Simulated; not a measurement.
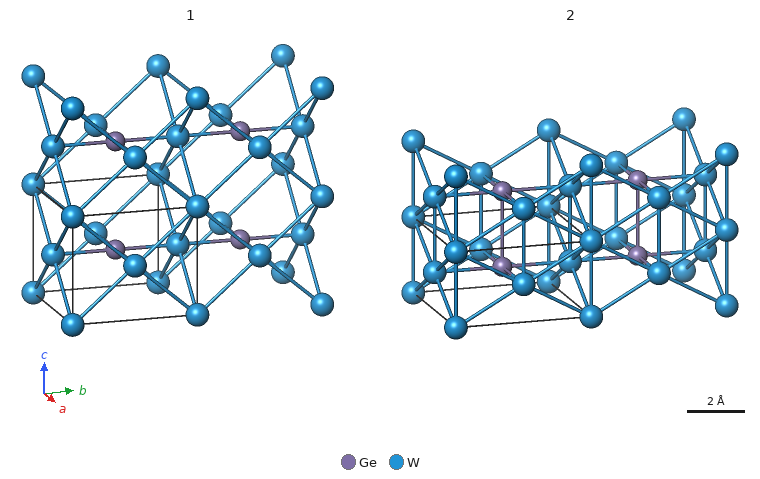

Two geometries of solid GeW₃ (a generated structure, set up in P4/mmm) (coarse preliminary run), drawn at one scale. One is the start of a relaxation, the other its converged end. A ball-and-stick model of the cell of the calculation, repeated 1 × 2 × 2 with one cell outlined, seen slightly off an axis.

The calculation used DFT PBE, scalar-relativistic, plane waves, PAW. Settings: plane-wave cutoff 420 eV; k-point mesh 4 × 4 × 4; occupations gaussian; smearing width 0.1 eV; no spin polarisation; cell and atoms relaxed; force threshold 0.04 eV/Å; at most 70 steps.

Question: Which one is relaxed?

Answer: Structure 2 is the relaxed one. The atoms keep their places relative to the cell (all moves are under 0.005 Å). The volume changes by −17.8 %, with a = b 4.619 → 5.009 Å (+8.5 %), c 3.954 → 2.764 Å (−30.1 %). Near-neighbour distances that change, for instance: W–W 3.954 → 2.764 Å, Ge–Ge 3.954 → 2.764 Å, Ge–W 2.309 → 2.505 Å, W–W 3.040 → 2.861 Å. Among the angles between lasting bonds that change: W–W–W 81.1° → 57.8°, W–W–W 98.9° → 122.2°. The space group stays P4/mmm (No. 123). Over 11 accepted moves (13 points after the start) the energy falls by 830 meV per atom. All forces vanish by symmetry, so only the cell relaxes. Pressure: −8.63 GPa at the start and 0.09 GPa at the end. The line search rejected the trial step at point 9 of the run. The SCF was repeated once at an unchanged geometry on a basis and grid sized afresh for the cell, which shifted the energy by 0.4 meV per atom at most. Cost: 96 s on 1 thread of Intel(R) Xeon(R) Processor @ 2.50GHz (Skylake/Cascade Lake), with other jobs on the host, peak memory 0.4 GiB.

Limits of the set-up: the k-point mesh is coarse for a cell with partly filled bands.
